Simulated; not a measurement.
CH7BOSiZn: phonon calculation

- system: CH7BOSiZn
- method: RHF/def2-SVP

It belongs to a series of runs on one base structure; here: vibrations at the highest image of the band. Figures and captions count atoms from 1; the log counts them from 0 in places.

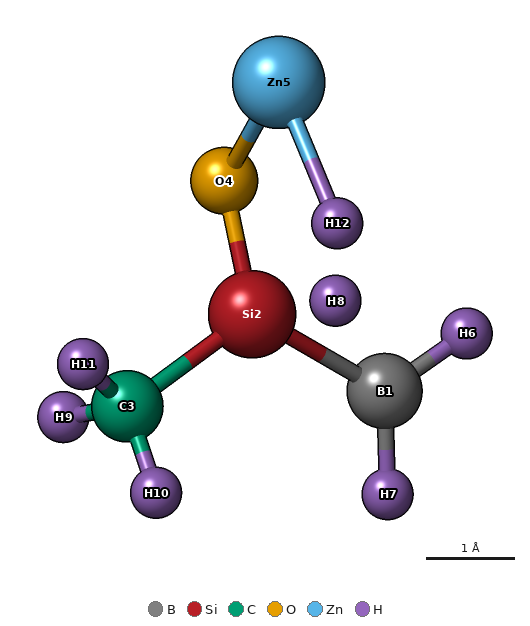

Figure 1. The input geometry (ball-and-stick view, seen at a tilt; atoms are numbered from 1 in the order of the input). Sticks mark near contacts. Bond lengths as drawn: B–H 1.20 Å, B–Si 2.01 Å, C–H 1.09 Å, C–Si 1.88 Å, H–Zn 1.87 Å, O–Si 1.58 Å and O–Zn 1.97 Å.

Input file
```yaml
crystal:
  periodic: [false, false, false]
  atoms:
    - { symbol: B, position_ang: [-1.664375, 0.539268, 1.063134] }
    - { symbol: Si, position_ang: [0.154352, 0.246715, 0.250866] }
    - { symbol: C, position_ang: [0.896553, -1.475902, 0.274831] }
    - { symbol: O, position_ang: [1.183534, 1.445742, 0.159574] }
    - { symbol: Zn, position_ang: [1.313773, 2.169586, -1.668199] }
    - { symbol: H, position_ang: [-2.167291, 1.626044, 1.007505] }
    - { symbol: H, position_ang: [-2.30282, -0.35963, 1.536677] }
    - { symbol: H, position_ang: [-0.488926, 0.316955, -1.406722] }
    - { symbol: H, position_ang: [1.412716, -1.647955, 1.223612] }
    - { symbol: H, position_ang: [0.134878, -2.248957, 0.15657] }
    - { symbol: H, position_ang: [1.635588, -1.584692, -0.522105] }
    - { symbol: H, position_ang: [-0.030983, 0.917527, -2.041742] }
basis:
  gaussian: { orbitals: def2-SVP }
hamiltonian:
  xc: hf
phonons: {}
```

Machine: 2 threads of Arm Neoverse V2, 24 GiB of memory available, shared host.

Launch command:
```bash
dft run input.yaml --threads 2 --pin off --max-ram 3072MiB --backend cpu --events-out ev --progress --plain --runs-dir out
```

Output
```
Engine: dft, aarch64-unknown-linux-gnu
Functional definition: HF
  exchange = exact_x
  correlation = 0
1336 factors; integrals over basis functions are off by at most 4.2e-4 eV
mean field evaluation 1: about -60068.8741 eV, gradient 4.6e1 eV
mean field evaluation 2: about -60068.9942 eV, gradient 4.6e1 eV
mean field evaluation 4: about -60074.0715 eV, gradient 4.8e0 eV
mean field evaluation 8: about -60074.1814 eV, gradient 5.0e-1 eV
mean field evaluation 16: about -60065.3505 eV, gradient 2.1e1 eV
mean field evaluation 32: about -60074.1839 eV, gradient 4.7e-2 eV
mean field -60074.18394638 eV, -2207.6855402852 hartree, gradient 3.1e-5 eV, S^2 0.000000; 0 other end points of the search recorded, 0 dependent functions left out
the calculation of the forces begins
reference -60074.18394638 eV, -2207.6855402852 hartree; 35, 35 occupied and 91, 91 virtual orbitals, 1336 factors
these checks for a lower state are left out or cut short: stability, starts, cluster_reference, orbital_swaps, neighbouring_geometries, increment
1336 factors; integrals over basis functions are off by at most 4.2e-4 eV
mean field -60074.18385833 eV, -2207.6855370493 hartree, gradient 2.6e-6 eV, S^2 0.000000; 0 other end points of the search recorded, 0 dependent functions left out
[... from here on the field's lines of each further geometry are left out, up to the last ...]
the calculation of the forces begins
reference -60074.18393677 eV, -2207.6855399321 hartree; 35, 35 occupied and 91, 91 virtual orbitals, 1336 factors
these checks for a lower state are left out or cut short: stability, starts, cluster_reference, orbital_swaps, neighbouring_geometries, increment
1336 factors; integrals over basis functions are off by at most 4.2e-4 eV
mean field -60074.18393913 eV, -2207.6855400186 hartree, gradient 2.8e-6 eV, S^2 0.000000; 0 other end points of the search recorded, 0 dependent functions left out
the calculation of the forces begins
reference -60074.18393913 eV, -2207.6855400186 hartree; 35, 35 occupied and 91, 91 virtual orbitals, 1336 factors
WARN: phonons: modes at or below zero, which the zero-point energy, F, S and C_V leave out: 1, the lowest at -1244.02 cm⁻¹. A minimum has none, and a first-order saddle one
Total energy: -60074.18394638 eV, -2207.6855402852 hartree
Atom 0 at    -1.664375     0.539268     1.063134 Å, force     0.001110     0.000518     0.001412 eV/Å
Atom 1 at     0.154352     0.246715     0.250866 Å, force    -0.000088     0.000289    -0.001212 eV/Å
Atom 2 at     0.896553    -1.475902     0.274831 Å, force    -0.001353     0.000578     0.000683 eV/Å
Atom 3 at     1.183534     1.445742     0.159574 Å, force     0.000225     0.000030     0.000910 eV/Å
Atom 4 at     1.313773     2.169586    -1.668199 Å, force    -0.000057    -0.000153     0.000113 eV/Å
Atom 5 at    -2.167291     1.626044     1.007505 Å, force    -0.000058    -0.000450    -0.000892 eV/Å
Atom 6 at    -2.302820    -0.359630     1.536677 Å, force    -0.000572    -0.000879    -0.000323 eV/Å
Atom 7 at    -0.488926     0.316955    -1.406722 Å, force     0.000335    -0.000724     0.000367 eV/Å
Atom 8 at     1.412716    -1.647955     1.223612 Å, force     0.000724     0.000583    -0.000502 eV/Å
Atom 9 at     0.134878    -2.248957     0.156570 Å, force    -0.000072     0.000224     0.000467 eV/Å
Atom 10 at     1.635588    -1.584692    -0.522105 Å, force    -0.000346    -0.000656    -0.000560 eV/Å
Atom 11 at    -0.030983     0.917527    -2.041742 Å, force     0.000154     0.000640    -0.000462 eV/Å
Dipole moment:     0.016691    -0.115433    -0.036964 e Å
Vibrations: -1244.02 73.02 121.77 140.74 164.93 227.65 281.80 358.17 444.32 467.40 632.66 665.57 697.14 786.53 823.67 869.82 960.81 1016.50 1087.00 1248.49 1272.65 1392.21 1462.79 1547.56 1549.81 2680.15 2774.99 3166.35 3253.29 3270.35 cm⁻¹, zero-point energy 2.072899 eV
```

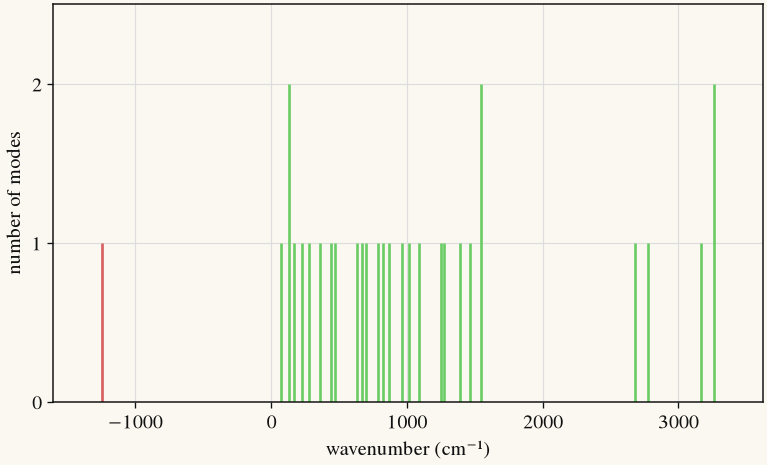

Figure 2. Harmonic vibrational wavenumbers from the force constants; neighbouring modes closer than 21 cm⁻¹ are counted in one stick, and imaginary ones are drawn at negative wavenumbers. 30 modes from 1244i to 3270 cm⁻¹, 1 imaginary beyond 8i (1244i cm⁻¹): a first-order saddle point, if the geometry is stationary.

Results in brief

```json
{"quantity": "outcome", "value": "converged"}
{"quantity": "total energy", "value": "−60074.1839 eV"}
{"quantity": "mean-field energy", "value": "−60074.1839 eV"}
{"quantity": "largest force (length of the vector)", "value": "0.002 eV/Å"}
{"quantity": "wall time", "value": "1.8 min (CPU time 3.5 min)"}
{"quantity": "peak memory", "value": "0.3 GiB"}
```
